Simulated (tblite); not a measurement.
# Geometry relaxation, with input and output: C$_{3}$H$_{10}$SSi$_{2}$

C$_{3}$H$_{10}$SSi$_{2}$, computed with GFN2-xTB geometry optimisation, gas phase (tblite 0.8.0).

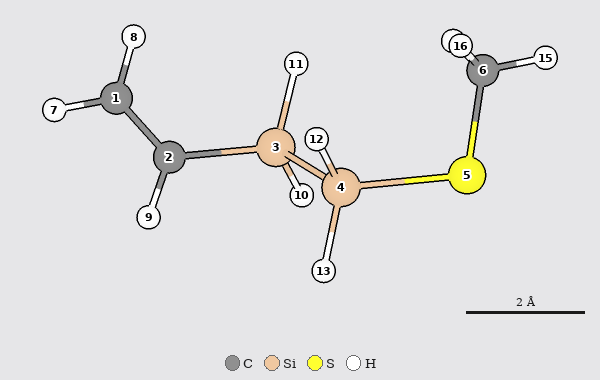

Fig. 1: The structure as given in the input (ball-and-stick view, seen at a tilt; atoms are numbered from 1 in the order of the input).

**The input**
```
{"job": {"xc": "GFN2-xTB", "basis": "xTB", "kind": "relax"}, "charge": 0, "multiplicity": 1}
C      3.212800     0.641600     0.463000
C      2.478800    -0.304700    -0.150400
Si     0.756700    -0.771300     0.257200
Si    -0.649100    -0.328200    -1.554200
S     -2.699900    -0.837600    -1.103500
C     -3.222400     0.455800     0.036400
H      4.231800     0.838300     0.159200
H      2.814700     1.259500     1.276200
H      2.937800    -0.900600    -0.934100
H      0.702900    -2.211400     0.616700
H      0.288300     0.009200     1.437600
H     -0.618100     1.105500    -1.898700
H     -0.228400    -1.124500    -2.721800
H     -2.619400     0.422100     0.954000
H     -4.270100     0.309200     0.305600
H     -3.123900     1.446000    -0.407000
```

The first line tells a small driver script what to run in tblite; the rest is the geometry in Å.

Command:
```bash
OMP_NUM_THREADS=1 python <driver script> task.json out
```

**What the program printed**
```
step      E/eV     max force
  0    -494.81271    1.795
  1    -494.87105    1.149
  2    -494.89429    0.414
  3    -494.90467    0.327
  4    -494.91878    0.206
  5    -494.92478    0.242
  6    -494.93307    0.231
  7    -494.93947    0.258
  8    -494.94539    0.198
  9    -494.94888    0.149
 10    -494.95069    0.088
 11    -494.95174    0.083
 12    -494.95268    0.083
 13    -494.95361    0.101
 14    -494.95438    0.082
 15    -494.95482    0.043
 16    -494.95505    0.049
 17    -494.95526    0.059
 18    -494.95553    0.061
 19    -494.95579    0.050
 20    -494.95601    0.036
 21    -494.95601    0.036
 22    -494.95612    0.029
 23    -494.95638    0.030
 24    -494.95644    0.034
 25    -494.95654    0.032
 26    -494.95667    0.033
 27    -494.95676    0.035
 28    -494.95694    0.032
 29    -494.95711    0.036
 30    -494.95727    0.025
 31    -494.95740    0.029
 32    -494.95753    0.034
 33    -494.95770    0.036
 34    -494.95791    0.039
 35    -494.95812    0.035
 36    -494.95828    0.024
 37    -494.95839    0.025
 38    -494.95848    0.024
 39    -494.95858    0.027
 40    -494.95870    0.030
 41    -494.95881    0.031
 42    -494.95892    0.030
 43    -494.95902    0.028
 44    -494.95911    0.030
 45    -494.95918    0.021
 46    -494.95923    0.016
 47    -494.95928    0.016
 48    -494.95933    0.027
 49    -494.95940    0.031
 50    -494.95948    0.028
 51    -494.95955    0.024
 52    -494.95961    0.026
 53    -494.95969    0.030
 54    -494.95978    0.034
 55    -494.95988    0.030
 56    -494.95996    0.030
 57    -494.96003    0.033
 58    -494.96011    0.034
 59    -494.96019    0.031
 60    -494.96027    0.026
 61    -494.96033    0.027
 62    -494.96039    0.028
 63    -494.96049    0.031
 64    -494.96064    0.040
 65    -494.96082    0.038
 66    -494.96098    0.031
 67    -494.96112    0.030
 68    -494.96129    0.028
 69    -494.96147    0.036
 70    -494.96163    0.033
 71    -494.96174    0.023
 72    -494.96181    0.021
 73    -494.96187    0.019
 74    -494.96192    0.014
 75    -494.96197    0.016
 76    -494.96202    0.014
 77    -494.96206    0.013
 78    -494.96209    0.012
 79    -494.96211    0.010
 80    -494.96212    0.010
 81    -494.96213    0.009
 82    -494.96215    0.011
 83    -494.96216    0.010
 84    -494.96217    0.007
 85    -494.96218    0.008
 86    -494.96219    0.009
 87    -494.96221    0.016
 88    -494.96224    0.020
 89    -494.96228    0.018
 90    -494.96231    0.020
 91    -494.96234    0.019
 92    -494.96238    0.017
 93    -494.96242    0.021
 94    -494.96245    0.014
 95    -494.96247    0.012
 96    -494.96249    0.010
 97    -494.96251    0.013
 98    -494.96254    0.017
 99    -494.96257    0.013
100    -494.96259    0.010
101    -494.96260    0.008
102    -494.96260    0.006
103    -494.96261    0.006
104    -494.96261    0.005
105    -494.96262    0.005
106    -494.96262    0.005
107    -494.96263    0.008
108    -494.96263    0.009
109    -494.96264    0.005
110    -494.96264    0.005
111    -494.96264    0.004
```

**Trajectory as extended XYZ (Å, eV, eV/Å), 12 frames, from step=0 to step=111**
```
16
Properties=species:S:1:pos:R:3:forces:R:3 step=0 energy=-494.81271
C     3.2128    0.6416    0.4630   -0.6440  -0.5750  -0.3720
C     2.4788   -0.3047   -0.1504    1.4870   0.8970   0.4540
Si    0.7567   -0.7713    0.2572   -1.4950  -0.2350   0.4600
Si   -0.6491   -0.3282   -1.5542    0.5190   0.0910   0.1340
S    -2.6999   -0.8376   -1.1035   -0.0420  -0.2560  -0.3660
C    -3.2224    0.4558    0.0364    0.1120   0.5300   0.6870
H     4.2318    0.8383    0.1592   -0.0700   0.0670   0.1130
H     2.8147    1.2595    1.2762    0.1780  -0.3930  -0.4930
H     2.9378   -0.9006   -0.9341    0.1310   0.1970   0.0280
H     0.7029   -2.2114    0.6167    0.0770   0.2470   0.0050
H     0.2883    0.0092    1.4376    0.1820  -0.1960  -0.1320
H    -0.6181    1.1055   -1.8987   -0.1580  -0.1700  -0.0840
H    -0.2284   -1.1245   -2.7218   -0.3920   0.1740   0.1490
H    -2.6194    0.4221    0.9540   -0.1380  -0.0690  -0.2680
H    -4.2701    0.3092    0.3056    0.1910  -0.2000  -0.1830
H    -3.1239    1.4460   -0.4070    0.0620  -0.1090  -0.1300
16
Properties=species:S:1:pos:R:3:forces:R:3 step=10 energy=-494.95069
C     3.2116    0.6307    0.4513   -0.0250  -0.0310  -0.0370
C     2.4987   -0.3168   -0.1361   -0.0570   0.0080   0.0120
Si    0.7245   -0.7659    0.3066   -0.0260   0.0030  -0.0350
Si   -0.6274   -0.3021   -1.5230    0.0540   0.0200  -0.0110
S    -2.6880   -0.8178   -1.1524   -0.0010  -0.0670  -0.0100
C    -3.1894    0.4650    0.0353   -0.0120  -0.0180  -0.0250
H     4.2279    0.8515    0.1648    0.0290   0.0430   0.0100
H     2.8045    1.2301    1.2488    0.0140   0.0010   0.0250
H     2.9643   -0.8794   -0.9390   -0.0370  -0.0090   0.0400
H     0.7084   -2.1977    0.6534   -0.0100   0.0540   0.0300
H     0.3092   -0.0077    1.5027    0.0710  -0.0500  -0.0160
H    -0.6709    1.1027   -1.9418   -0.0030   0.0180   0.0080
H    -0.3593   -1.0982   -2.7159   -0.0270  -0.0040   0.0060
H    -2.5975    0.4096    0.9432    0.0640  -0.0410  -0.0250
H    -4.2293    0.2630    0.2648   -0.0500   0.0380   0.0270
H    -3.0949    1.4420   -0.4266    0.0160   0.0340   0.0010
16
Properties=species:S:1:pos:R:3:forces:R:3 step=20 energy=-494.95601
C     3.2078    0.6328    0.4507   -0.0180  -0.0170  -0.0030
C     2.4909   -0.3141   -0.1335   -0.0120   0.0050  -0.0110
Si    0.7156   -0.7607    0.3041    0.0180   0.0000   0.0080
Si   -0.6340   -0.2954   -1.5297    0.0070  -0.0150   0.0260
S    -2.6939   -0.8278   -1.1604    0.0100  -0.0130  -0.0320
C    -3.1822    0.4593    0.0278    0.0050  -0.0180  -0.0070
H     4.2244    0.8597    0.1648   -0.0160  -0.0060   0.0020
H     2.8055    1.2284    1.2547    0.0020  -0.0020  -0.0100
H     2.9514   -0.8841   -0.9336   -0.0080   0.0180   0.0130
H     0.6982   -2.1865    0.6707   -0.0150   0.0160  -0.0110
H     0.3405   -0.0167    1.5191   -0.0030   0.0100  -0.0100
H    -0.6775    1.1134   -1.9400   -0.0090  -0.0140   0.0080
H    -0.3773   -1.0979   -2.7208    0.0060   0.0110   0.0010
H    -2.5745    0.3856    0.9245    0.0130   0.0170  -0.0050
H    -4.2234    0.2759    0.2709   -0.0060   0.0060   0.0110
H    -3.0790    1.4371   -0.4330    0.0250   0.0010   0.0200
16
Properties=species:S:1:pos:R:3:forces:R:3 step=30 energy=-494.95727
C     3.2011    0.6329    0.4500   -0.0090  -0.0210  -0.0080
C     2.4840   -0.3125   -0.1366   -0.0050   0.0150   0.0180
Si    0.7118   -0.7586    0.3100   -0.0080   0.0040   0.0010
Si   -0.6356   -0.3032   -1.5238    0.0120   0.0110  -0.0140
S    -2.6976   -0.8292   -1.1704   -0.0050  -0.0190  -0.0050
C    -3.1715    0.4556    0.0264    0.0040  -0.0040   0.0000
H     4.2185    0.8552    0.1636   -0.0130   0.0160   0.0050
H     2.7994    1.2294    1.2539    0.0120  -0.0120  -0.0130
H     2.9452   -0.8788   -0.9382   -0.0150   0.0000   0.0090
H     0.6841   -2.1856    0.6686    0.0000   0.0160   0.0190
H     0.3374   -0.0018    1.5182    0.0080  -0.0180  -0.0150
H    -0.6851    1.1052   -1.9294   -0.0010   0.0210  -0.0010
H    -0.3660   -1.0913   -2.7208   -0.0010  -0.0100  -0.0040
H    -2.5593    0.3774    0.9200    0.0050  -0.0080  -0.0060
H    -4.2131    0.2790    0.2740    0.0080   0.0130   0.0070
H    -3.0606    1.4352   -0.4293    0.0060  -0.0040   0.0080
16
Properties=species:S:1:pos:R:3:forces:R:3 step=40 energy=-494.95870
C     3.1889    0.6324    0.4486    0.0040  -0.0080  -0.0060
C     2.4695   -0.3114   -0.1368   -0.0140  -0.0060   0.0070
Si    0.6981   -0.7538    0.3116   -0.0190   0.0040   0.0160
Si   -0.6391   -0.3025   -1.5319    0.0290   0.0050   0.0030
S    -2.6995   -0.8354   -1.1845   -0.0180   0.0020   0.0060
C    -3.1488    0.4466    0.0255    0.0100  -0.0010   0.0000
H     4.2037    0.8587    0.1574   -0.0010   0.0070   0.0020
H     2.7916    1.2256    1.2570    0.0030  -0.0110  -0.0150
H     2.9228   -0.8784   -0.9422    0.0100   0.0130   0.0060
H     0.6635   -2.1749    0.6909    0.0020   0.0040   0.0040
H     0.3318    0.0108    1.5166   -0.0080  -0.0020  -0.0090
H    -0.6954    1.1118   -1.9200    0.0060  -0.0050  -0.0170
H    -0.3526   -1.0882   -2.7269   -0.0110   0.0100  -0.0020
H    -2.5280    0.3508    0.9114   -0.0080  -0.0050   0.0060
H    -4.1913    0.2896    0.2832    0.0190  -0.0050  -0.0070
H    -3.0229    1.4274   -0.4236   -0.0030  -0.0020   0.0080
16
Properties=species:S:1:pos:R:3:forces:R:3 step=50 energy=-494.95948
C     3.1811    0.6302    0.4474    0.0030   0.0120  -0.0040
C     2.4595   -0.3135   -0.1348   -0.0150  -0.0050  -0.0040
Si    0.6877   -0.7504    0.3180   -0.0140   0.0000  -0.0070
Si   -0.6346   -0.2999   -1.5386    0.0220  -0.0030   0.0000
S    -2.6944   -0.8349   -1.1927   -0.0150   0.0220   0.0100
C    -3.1312    0.4399    0.0294   -0.0030  -0.0030   0.0040
H     4.1931    0.8611    0.1509    0.0080  -0.0030   0.0000
H     2.7860    1.2223    1.2570    0.0000  -0.0010   0.0050
H     2.9099   -0.8771   -0.9443    0.0020   0.0010   0.0080
H     0.6512   -2.1682    0.7109   -0.0040   0.0130  -0.0060
H     0.3129    0.0239    1.5148    0.0030  -0.0030  -0.0160
H    -0.6899    1.1125   -1.9354    0.0070  -0.0060   0.0020
H    -0.3540   -1.0806   -2.7379    0.0070  -0.0060   0.0020
H    -2.5115    0.3302    0.9147   -0.0060  -0.0040   0.0010
H    -4.1744    0.2884    0.2856    0.0020  -0.0040   0.0020
H    -2.9989    1.4250   -0.4089    0.0030  -0.0110   0.0030
16
Properties=species:S:1:pos:R:3:forces:R:3 step=60 energy=-494.96027
C     3.1730    0.6317    0.4471    0.0040   0.0050   0.0000
C     2.4475   -0.3105   -0.1325   -0.0020  -0.0170   0.0010
Si    0.6740   -0.7429    0.3146   -0.0050  -0.0030   0.0000
Si   -0.6277   -0.3017   -1.5558    0.0040   0.0010   0.0100
S    -2.6916   -0.8208   -1.2068   -0.0090   0.0180   0.0100
C    -3.1168    0.4318    0.0431   -0.0060  -0.0040  -0.0050
H     4.1853    0.8573    0.1475    0.0100   0.0010   0.0060
H     2.7826    1.2255    1.2576   -0.0050   0.0050  -0.0010
H     2.8966   -0.8782   -0.9396    0.0060   0.0030  -0.0030
H     0.6291   -2.1561    0.7222    0.0010   0.0120  -0.0050
H     0.2893    0.0454    1.4980    0.0050   0.0010   0.0010
H    -0.6645    1.1099   -1.9560   -0.0040   0.0020  -0.0080
H    -0.3442   -1.0896   -2.7498   -0.0070  -0.0050   0.0090
H    -2.5023    0.3006    0.9293    0.0070  -0.0120  -0.0220
H    -4.1617    0.2831    0.2941   -0.0030  -0.0010  -0.0040
H    -2.9762    1.4236   -0.3768    0.0040  -0.0050   0.0110
16
Properties=species:S:1:pos:R:3:forces:R:3 step=70 energy=-494.96163
C     3.1670    0.6327    0.4497    0.0000   0.0060   0.0000
C     2.4409   -0.3096   -0.1290   -0.0100  -0.0120  -0.0040
Si    0.6591   -0.7213    0.3064   -0.0090  -0.0120   0.0070
Si   -0.6270   -0.2939   -1.5763   -0.0050  -0.0130   0.0050
S    -2.7014   -0.7819   -1.2487   -0.0110   0.0280   0.0140
C    -3.1020    0.4169    0.0613    0.0060  -0.0130  -0.0070
H     4.1839    0.8486    0.1587    0.0090   0.0020   0.0070
H     2.7712    1.2362    1.2502    0.0020   0.0090   0.0060
H     2.8943   -0.8855   -0.9278   -0.0030  -0.0070   0.0010
H     0.5953   -2.1289    0.7306    0.0070   0.0100  -0.0040
H     0.2677    0.0829    1.4765    0.0140   0.0060   0.0080
H    -0.6309    1.1079   -2.0094   -0.0090   0.0070  -0.0090
H    -0.3485   -1.1226   -2.7421    0.0050  -0.0020  -0.0210
H    -2.4846    0.2250    0.9343   -0.0130   0.0120  -0.0090
H    -4.1490    0.2757    0.3091    0.0110  -0.0010  -0.0040
H    -2.9434    1.4267   -0.3072    0.0050  -0.0230   0.0100
16
Properties=species:S:1:pos:R:3:forces:R:3 step=80 energy=-494.96212
C     3.1620    0.6330    0.4513   -0.0020   0.0020  -0.0020
C     2.4340   -0.3088   -0.1264    0.0010   0.0020   0.0000
Si    0.6487   -0.7104    0.3043    0.0030   0.0020  -0.0010
Si   -0.6278   -0.2939   -1.5892   -0.0040   0.0000   0.0000
S    -2.7081   -0.7617   -1.2692    0.0050  -0.0020   0.0080
C    -3.0918    0.4081    0.0702    0.0020  -0.0010  -0.0010
H     4.1821    0.8435    0.1665   -0.0010  -0.0070   0.0000
H     2.7653    1.2432    1.2467   -0.0020  -0.0010  -0.0010
H     2.8873   -0.8923   -0.9199    0.0040   0.0000   0.0040
H     0.5820   -2.1150    0.7368   -0.0010   0.0030   0.0000
H     0.2666    0.1043    1.4706    0.0000   0.0000  -0.0030
H    -0.6222    1.1042   -2.0365    0.0000   0.0000   0.0000
H    -0.3483   -1.1322   -2.7492    0.0000   0.0030  -0.0020
H    -2.4767    0.1902    0.9384   -0.0030  -0.0040  -0.0040
H    -4.1399    0.2726    0.3155    0.0020   0.0060  -0.0020
H    -2.9207    1.4240   -0.2737   -0.0020  -0.0040   0.0030
16
Properties=species:S:1:pos:R:3:forces:R:3 step=90 energy=-494.96231
C     3.1602    0.6326    0.4518    0.0050   0.0040   0.0010
C     2.4323   -0.3083   -0.1274    0.0080  -0.0080   0.0160
Si    0.6442   -0.7018    0.2991    0.0050   0.0020  -0.0010
Si   -0.6294   -0.2910   -1.5974   -0.0070  -0.0020   0.0040
S    -2.7086   -0.7614   -1.2707    0.0030   0.0020  -0.0060
C    -3.0871    0.4012    0.0762    0.0050  -0.0020   0.0010
H     4.1848    0.8334    0.1769    0.0040   0.0000  -0.0070
H     2.7604    1.2516    1.2389   -0.0080  -0.0030  -0.0010
H     2.8922   -0.9003   -0.9107   -0.0080   0.0010   0.0010
H     0.5714   -2.1039    0.7399    0.0010   0.0070  -0.0030
H     0.2636    0.1194    1.4618    0.0000  -0.0020  -0.0100
H    -0.6227    1.1059   -2.0482   -0.0070   0.0020   0.0030
H    -0.3505   -1.1298   -2.7571   -0.0010  -0.0010   0.0000
H    -2.4787    0.1663    0.9445   -0.0020   0.0040   0.0060
H    -4.1380    0.2771    0.3158    0.0040   0.0000  -0.0080
H    -2.9017    1.4181   -0.2571   -0.0010  -0.0030   0.0030
16
Properties=species:S:1:pos:R:3:forces:R:3 step=100 energy=-494.96259
C     3.1627    0.6312    0.4535   -0.0010   0.0060  -0.0080
C     2.4364   -0.3128   -0.1226    0.0010  -0.0030   0.0060
Si    0.6420   -0.6903    0.2902    0.0010  -0.0010   0.0060
Si   -0.6322   -0.2860   -1.6064   -0.0040   0.0000   0.0010
S    -2.7075   -0.7643   -1.2706    0.0020  -0.0020  -0.0060
C    -3.0806    0.3917    0.0832   -0.0020  -0.0020  -0.0010
H     4.1910    0.8245    0.1870    0.0030  -0.0010  -0.0010
H     2.7552    1.2615    1.2275    0.0030  -0.0020   0.0010
H     2.8998   -0.9170   -0.8942    0.0010   0.0010   0.0010
H     0.5585   -2.0885    0.7396   -0.0010  -0.0020   0.0020
H     0.2579    0.1419    1.4436    0.0010   0.0010  -0.0010
H    -0.6369    1.1115   -2.0548   -0.0010   0.0030  -0.0010
H    -0.3557   -1.1241   -2.7669    0.0030   0.0000  -0.0030
H    -2.4873    0.1390    0.9570   -0.0010  -0.0010   0.0000
H    -4.1363    0.2822    0.3077   -0.0020   0.0050   0.0020
H    -2.8746    1.4085   -0.2376   -0.0020   0.0000   0.0020
16
Properties=species:S:1:pos:R:3:forces:R:3 step=111 energy=-494.96264
C     3.1642    0.6315    0.4524   -0.0010   0.0010  -0.0030
C     2.4378   -0.3148   -0.1200    0.0000   0.0000  -0.0020
Si    0.6421   -0.6896    0.2904    0.0000   0.0020  -0.0020
Si   -0.6326   -0.2847   -1.6068    0.0030   0.0020  -0.0010
S    -2.7080   -0.7644   -1.2721    0.0000  -0.0010  -0.0010
C    -3.0815    0.3895    0.0837    0.0000   0.0000  -0.0020
H     4.1925    0.8234    0.1845   -0.0010  -0.0010   0.0010
H     2.7576    1.2637    1.2253    0.0020   0.0000  -0.0010
H     2.9019   -0.9207   -0.8899   -0.0020  -0.0020   0.0000
H     0.5550   -2.0872    0.7416    0.0000   0.0010   0.0010
H     0.2578    0.1463    1.4409    0.0000   0.0000   0.0040
H    -0.6403    1.1132   -2.0551    0.0020   0.0000   0.0030
H    -0.3536   -1.1203   -2.7689   -0.0010   0.0010   0.0030
H    -2.4909    0.1327    0.9581   -0.0020   0.0000   0.0000
H    -4.1381    0.2841    0.3064    0.0000  -0.0030  -0.0030
H    -2.8714    1.4063   -0.2344    0.0000   0.0010   0.0020
```

**Results in brief**

```csv
quantity,value
outcome,converged
total energy,−494.9626 eV
hardware,"1 CPU thread, shared host"
wall time,0.67 s
peak memory,0.18 GiB
```

Hardware: one thread of Intel Xeon Platinum 8581C. The machine was shared with other jobs.
